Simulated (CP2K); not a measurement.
# UPade/SZV-MOLOPT-SR-GTH (core potential) run of CF3 (trifluoromethyl radical)

Aim: the energy change on altering one bond length of CF3 (trifluoromethyl radical) at UPade/SZV-MOLOPT-SR-GTH (core potential), from 2 runs. 

The results are computed with CP2K 2026.2.

1 further run of the same task is left out (set aside as unsound or not needed).

## (1) The structure to begin with

CF3 has 4 atoms, charge 0, and is taken as a doublet. SMILES: `F[C](F)F`. The shape is that of a PBE0-D4/def2-TZVP optimisation.

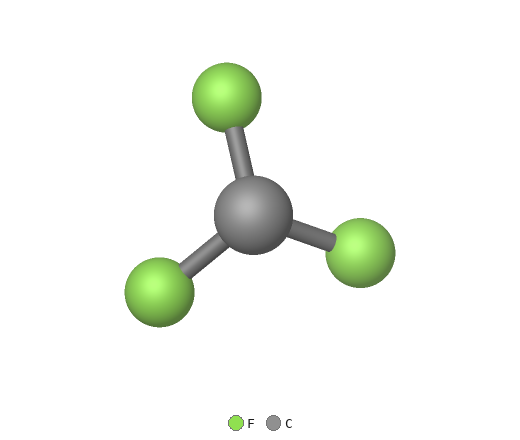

The structure, seen from a chosen angle (fluorine green, carbon grey).

## (2) A single-point energy at UPade/SZV-MOLOPT-SR-GTH (core potential)

Input file calc.inp:

```
&GLOBAL
    PROJECT calc
    RUN_TYPE ENERGY
    PRINT_LEVEL MEDIUM
&END GLOBAL

&FORCE_EVAL
    METHOD Quickstep
    &DFT
        BASIS_SET_FILE_NAME BASIS_MOLOPT
        POTENTIAL_FILE_NAME GTH_POTENTIALS
        CHARGE 0
        MULTIPLICITY 2
        UKS T
        &QS
            METHOD GPW
            EPS_DEFAULT 1.0E-10
        &END QS
        &MGRID
            CUTOFF 400
            REL_CUTOFF 50
            NGRIDS 4
        &END MGRID
        &POISSON
            PERIODIC NONE
            POISSON_SOLVER MULTIPOLE
        &END POISSON
        &SCF
            SCF_GUESS ATOMIC
            EPS_SCF 1.0E-06
            MAX_SCF 50
            &OT ON
                MINIMIZER DIIS
                PRECONDITIONER FULL_ALL
            &END OT
            &OUTER_SCF
                EPS_SCF 1.0E-06
                MAX_SCF 5
            &END OUTER_SCF
        &END SCF
        &XC
            &XC_FUNCTIONAL PADE
            &END XC_FUNCTIONAL
        &END XC
        &PRINT
            &MOMENTS
                PERIODIC F
                REFERENCE COM
                MAX_MOMENT 1
            &END MOMENTS
            &MO_CUBES
                NLUMO 3
                NHOMO -1
                WRITE_CUBE F
            &END MO_CUBES
            &HIRSHFELD OFF
            &END HIRSHFELD
        &END PRINT
    &END DFT
    &SUBSYS
        &CELL
            ABC [angstrom] 8.9 9.1 7.6
            PERIODIC NONE
        &END CELL
        &COORD
            F     -1.227500     0.024900     0.265400
            C     -0.039500    -0.059500    -0.286700
            F      0.658900    -1.044900     0.227300
            F      0.608100     1.079500    -0.205900
        &END COORD
        &TOPOLOGY
            &CENTER_COORDINATES
            &END CENTER_COORDINATES
        &END TOPOLOGY
        &KIND F
            BASIS_SET SZV-MOLOPT-SR-GTH-q7
            POTENTIAL GTH-PADE-q7
        &END KIND
        &KIND C
            BASIS_SET SZV-MOLOPT-SR-GTH-q4
            POTENTIAL GTH-PADE-q4
        &END KIND
    &END SUBSYS
&END FORCE_EVAL
```

Run with:

```sh
$ OMP_NUM_THREADS=1 cp2k.psmp -i calc.inp > calc.out 2>&1
```

The log of the run:

```text
CP2K| version string:                                       CP2K version 2026.2
 CP2K| Input file name                                                  calc.inp

 GLOBAL| Basis set file name                                        BASIS_MOLOPT
 GLOBAL| Potential file name                                      GTH_POTENTIALS
 GLOBAL| Coordinate file name                                      __STD_INPUT__
 GLOBAL| Method name                                                        CP2K
 GLOBAL| Project name                                                       calc
 GLOBAL| Run type                                                         ENERGY
 GLOBAL| FFT library                                                       FFTW3
 GLOBAL| Diagonalization library                                       ScaLAPACK
 GLOBAL| Global print level                                               MEDIUM
 GLOBAL| Total number of message passing processes                             1
 GLOBAL| Number of threads for this process                                    1
 GLOBAL| CPU model name                                                  UNKNOWN

 CELL| Volume [angstrom^3]:                                           615.524000
 CELL| Vector a [angstrom]:       8.900     0.000     0.000   |a| =     8.900000
 CELL| Vector b [angstrom]:       0.000     9.100     0.000   |b| =     9.100000
 CELL| Vector c [angstrom]:       0.000     0.000     7.600   |c| =     7.600000
 CELL| Angle (b,c), alpha [degree]:                                    90.000000
 CELL| Angle (a,c), beta  [degree]:                                    90.000000
 CELL| Angle (a,b), gamma [degree]:                                    90.000000
 CELL| Numerically orthorhombic:                                             YES
 CELL| Periodicity                                                          NONE

 GENERATE|  Preliminary Number of Bonds generated:                             0
 GENERATE|  Achieved consistency in connectivity generation.

 PW_GRID| Information for grid number                                          1
 PW_GRID| Cutoff [a.u.]                                                     38.4
 PW_GRID| spherical cutoff:                                                   NO
 PW_GRID|   Bounds   1              0      49                Points:          50
 PW_GRID|   Bounds   2              0      49                Points:          50
 PW_GRID|   Bounds   3              0      49                Points:          50
 PW_GRID| Volume element (a.u.^3)  0.3323E-01     Volume (a.u.^3)      4153.7619
 PW_GRID| Grid span                                                    HALFSPACE

 DFT| Spin unrestricted (spin-polarized) Kohn-Sham calculation               UKS
 DFT| Multiplicity                                                             2
 DFT| Number of spin states                                                    2
 DFT| Charge                                                                   0
 DFT| Self-interaction correction (SIC)                                       NO
 DFT| Cutoffs: density                                              1.000000E-10
 DFT|          gradient                                             1.000000E-10
 DFT|          tau                                                  1.000000E-10
 DFT|          cutoff_smoothing_range                               0.000000E+00
 DFT| XC density smoothing                                                  NONE
 DFT| XC derivatives                                                          PW

 FUNCTIONAL| PADE:

 QS| Method:                                                                 GPW
 QS| Density plane wave grid type                        NON-SPHERICAL FULLSPACE
 QS| Number of grid levels:                                                    4
 QS| Density cutoff [a.u.]:                                                200.0
 QS| Multi grid cutoff [a.u.]: 1) grid level                               200.0
 QS|                           2) grid level                                66.7
 QS|                           3) grid level                                22.2
 QS|                           4) grid level                                 7.4
 QS| Grid level progression factor:                                          3.0
 QS| Relative density cutoff [a.u.]:                                        25.0
 QS| Interaction thresholds: eps_pgf_orb:                                1.0E-05
 QS|                         eps_filter_matrix:                          0.0E+00
 QS|                         eps_core_charge:                            1.0E-12
 QS|                         eps_rho_gspace:                             1.0E-10
 QS|                         eps_rho_rspace:                             1.0E-10
 QS|                         eps_gvg_rspace:                             1.0E-05
 QS|                         eps_ppl:                                    1.0E-02
 QS|                         eps_ppnl:                                   1.0E-07

 ATOMIC KIND INFORMATION

  1. Atomic kind: F                                     Number of atoms:       3

     Orbital Basis Set                                      SZV-MOLOPT-SR-GTH-q7

       Number of orbital shell sets:                                           1
       Number of orbital shells:                                               2
       Number of primitive Cartesian functions:                                5
[... 135 lines left out ...]
                  Iteration          Convergence                     Energy [au]
[... 4 lines left out ...]
                                        Band Energy ::           -2.634424334483
[... 1 line left out ...]
                                   Potential Energy ::          -42.837109464134
[... 2 lines left out ...]
                                          XC Energy ::           -4.372562587800
[... 1 line left out ...]
                       Total Pseudopotential Energy ::          -59.702073542255
[... 1 line left out ...]
                    Nonlocal Pseudopotential Energy ::            1.720124034229
[... 25 lines left out ...]
 Energy components [Hartree]           Total Energy ::           -5.203769106903
[... 1 line left out ...]
                                     Kinetic Energy ::            4.436946353555
[... 2 lines left out ...]
                                        Core Energy ::           -8.622900759898
[... 1 line left out ...]
                                     Coulomb Energy ::            4.968311535227
[... 1 line left out ...]
                       Local Pseudopotential Energy ::          -13.648615018058
[... 49 lines left out ...]
  Step     Update method      Time    Convergence         Total energy    Change
[... 3 lines left out ...]
  Decoupling Energy:                                               0.0008978265
[... 3 lines left out ...]
  Decoupling Energy:                                               0.0000735949
[... 3 lines left out ...]
  Decoupling Energy:                                               0.0000706323
[... 3 lines left out ...]
  Decoupling Energy:                                               0.0000797125
[... 3 lines left out ...]
  Decoupling Energy:                                               0.0000877867
[... 3 lines left out ...]
  Decoupling Energy:                                               0.0000872877
[... 3 lines left out ...]
  Decoupling Energy:                                               0.0000875370
[... 3 lines left out ...]
  Decoupling Energy:                                               0.0000873687
[... 3 lines left out ...]
  Decoupling Energy:                                               0.0000873359
[... 3 lines left out ...]
  Decoupling Energy:                                               0.0000873437
    20 OT DIIS     0.15E+00    0.4     0.00000429       -78.0092589781 -2.19E-09
  Decoupling Energy:                                               0.0000873417
    21 OT DIIS     0.15E+00    0.4     0.00000249       -78.0092589792 -1.15E-09
  Decoupling Energy:                                               0.0000873406
    22 OT DIIS     0.15E+00    0.4     0.00000178       -78.0092589795 -3.11E-10
  Decoupling Energy:                                               0.0000873425
    23 OT DIIS     0.15E+00    0.4     0.00000121       -78.0092589797 -1.56E-10
  Decoupling Energy:                                               0.0000873408
    24 OT DIIS     0.15E+00    0.4     0.00000062       -78.0092589798 -7.51E-11

  *** SCF run converged in    24 steps ***

  Electronic density on regular grids:        -25.0000001263       -0.0000001263
  Core density on regular grids:               24.9999999994       -0.0000000006
  Total charge density on r-space grids:       -0.0000001269
  Total charge density g-space grids:          -0.0000001269

  Overlap energy of the core charge distribution:               0.00000005676307
  Self energy of the core charge distribution:               -202.70218718458244
  Core Hamiltonian energy:                                     57.98133652534737
  Hartree energy:                                              82.03689797967930
  Exchange-correlation energy:                                -15.32530635698632

  Total energy:                                               -78.00925897977903

  outer SCF iter =    1 RMS gradient =   0.62E-06 energy =        -78.0092589798
  outer SCF loop converged in   1 iterations or   24 steps

  Integrated spin density:                                          1.0000000016
  Integrated absolute spin density:                                 1.0178779125
  Ideal and single determinant S**2 :                    0.750000       0.750782

 !-----------------------------------------------------------------------------!
                     Mulliken Population Analysis

 #  Atom  Element  Kind  Atomic population (alpha,beta) Net charge  Spin moment
       1     F        1         3.660280     3.581461    -0.241741     0.078818
       2     C        2         2.019115     1.255591     0.725294     0.763524
       3     F        1         3.660255     3.581473    -0.241728     0.078782
       4     F        1         3.660350     3.581475    -0.241825     0.078876
 # Total charge and spin       13.000000    12.000000    -0.000000     1.000000

 !-----------------------------------------------------------------------------!

 ELECTRIC/MAGNETIC MOMENTS
  Reference Point [Bohr]              8.95408908      8.57694745      7.25599931
  Charges
    Electronic=    -25.00000000    Core=    25.00000000    Total=    -0.00000000
  Dipoles are based on the traditional operator.
  Dipole moment [Debye]
    X= -0.7541803E-01 Y= -0.1142242E+00 Z= -0.5459437E+00  Total=      0.5628407

  Eigenvalues of the occupied subspace spin            1
 ---------------------------------------------
      -1.29737712     -1.19767619     -1.19764167     -0.65541048
      -0.57352302     -0.57351978     -0.55457108     -0.44993566
      -0.44985167     -0.42139078     -0.42134805     -0.39637395
      -0.22720777
 Fermi Energy [eV] :   -6.182638

  Eigenvalues of the occupied subspace spin            2
 ---------------------------------------------
      -1.28672037     -1.18911091     -1.18907408     -0.64126328
      -0.56269044     -0.56268647     -0.52321274     -0.44261718
      -0.44253896     -0.41272585     -0.41267895     -0.39211146
 Fermi Energy [eV] :  -10.669895

  Using OT eigensolver for additional unoccupied orbitals spin            1
  Lowest Eigenvalues of the unoccupied subspace spin            1
 -----------------------------------------------------
 OT| Eigensolver reached convergence in 1 iterations
       0.11551889      0.11562639      0.14683268

  Using OT eigensolver for additional unoccupied orbitals spin            2
  Lowest Eigenvalues of the unoccupied subspace spin            2
 -----------------------------------------------------
 OT| Eigensolver reached convergence in 31 iterations
      -0.15171051      0.14773217      0.14784054

 HOMO - LUMO gap [eV] :    9.326067
 HOMO - LUMO gap [eV] :    6.541643

 ENERGY| Total FORCE_EVAL ( QS ) energy [hartree]            -78.009258979779034

 MEMORY| Estimated peak process memory [MiB]                                 585

 -------------------------------------------------------------------------------
 ----                             MULTIGRID INFO                            ----
 -------------------------------------------------------------------------------
 count for grid        1:           1106          cutoff [a.u.]          200.00
 count for grid        2:            524          cutoff [a.u.]           66.67
 count for grid        3:            246          cutoff [a.u.]           22.22
 count for grid        4:             33          cutoff [a.u.]            7.41
 total gridlevel count  :           1909

 -------------------------------------------------------------------------------
 -                                                                             -
 -                                T I M I N G                                  -
 -                                                                             -
 -------------------------------------------------------------------------------
 SUBROUTINE                       CALLS  ASD         SELF TIME        TOTAL TIME
                                MAXIMUM       AVERAGE  MAXIMUM  AVERAGE  MAXIMUM
 CP2K                                 1  1.0    0.046    0.046   11.394   11.394
 qs_energies                          1  2.0    0.000    0.000   11.091   11.091
 scf_env_do_scf                       1  3.0    0.000    0.000   10.667   10.667
 scf_env_do_scf_inner_loop           24  4.0    0.002    0.002   10.326   10.326
 qs_ks_update_qs_env                 25  5.0    0.000    0.000    6.614    6.614
 rebuild_ks_matrix                   24  6.0    0.000    0.000    6.613    6.613
 qs_ks_build_kohn_sham_matrix        24  7.0    0.003    0.003    6.613    6.613
 fft_wrap_pw1pw2                    467  9.3    0.005    0.005    5.909    5.909
 fft_wrap_pw1pw2_200                173 10.0    0.049    0.049    5.434    5.434
 qs_rho_update_rho_low               25  5.0    0.000    0.000    3.912    3.912
 calculate_rho_elec                  50  6.0    0.193    0.193    3.911    3.911
 fft3d_s                            468 11.3    3.604    3.604    3.614    3.614
 density_rs2pw                       50  7.0    0.002    0.002    3.482    3.482
 qs_vxc_create                       24  8.0    0.000    0.000    2.864    2.864
 xc_vxc_pw_create                    24  9.0    0.093    0.093    2.864    2.864
 -------------------------------------------------------------------------------

 -------------------------------------------------------------------------------
```

It took 12 s on 1 thread of Arm Neoverse V1, shared host; peak memory 0.57 GiB.

[end of part 1 of 2]
